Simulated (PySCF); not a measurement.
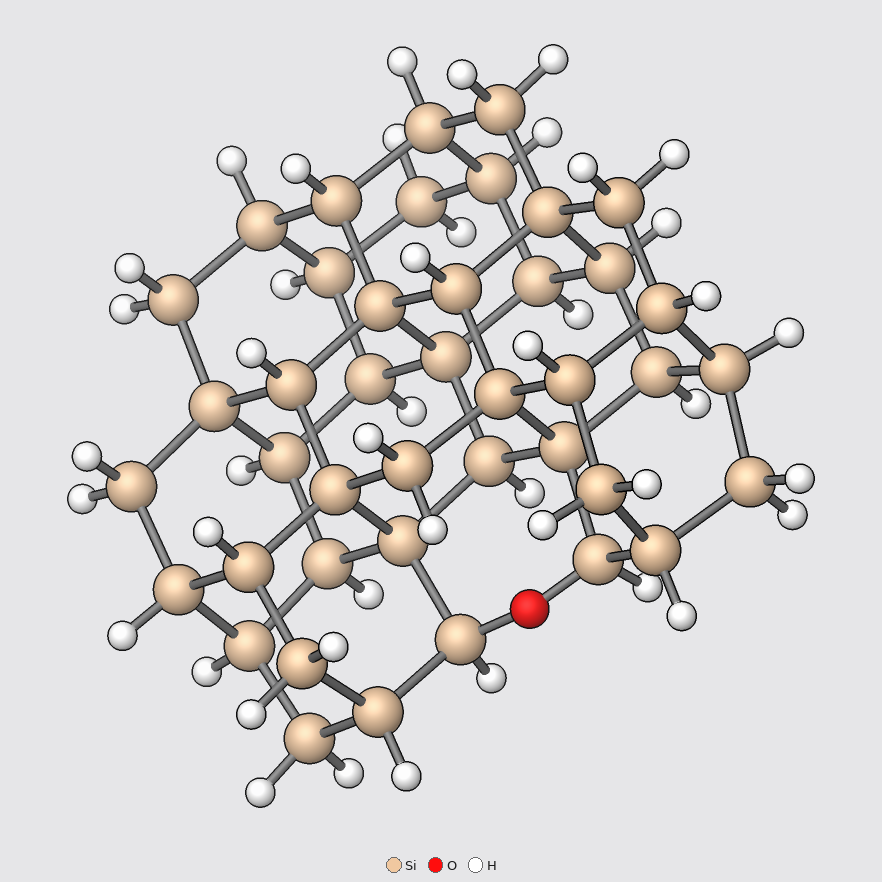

The computed structure is the end point of a GFN1-xTB optimisation. No frequency run is at hand to confirm it as a minimum. Level of theory: KT3/pcSseg-1, gas phase (PySCF 2.14.0).

What is the dipole moment?

0.20 D.

Give the HOMO–LUMO gap at this level.

3.07 eV.

Give the HOMO energy (Kohn–Sham orbital) at this level.

−5.78 eV.

The geometry is semi-empirical. Around Si such bond lengths and angles can be off by a tenth of an ångström or more and by several degrees, and values that hang on the shape move with them.

The KT3/pcSseg-1 NMR shielding run behind this (87 atoms in its input) took 83 s of wall time on 8 threads of Arm Neoverse V2, with a peak memory of 4.1 GiB. The host was shared, so the time is rough.
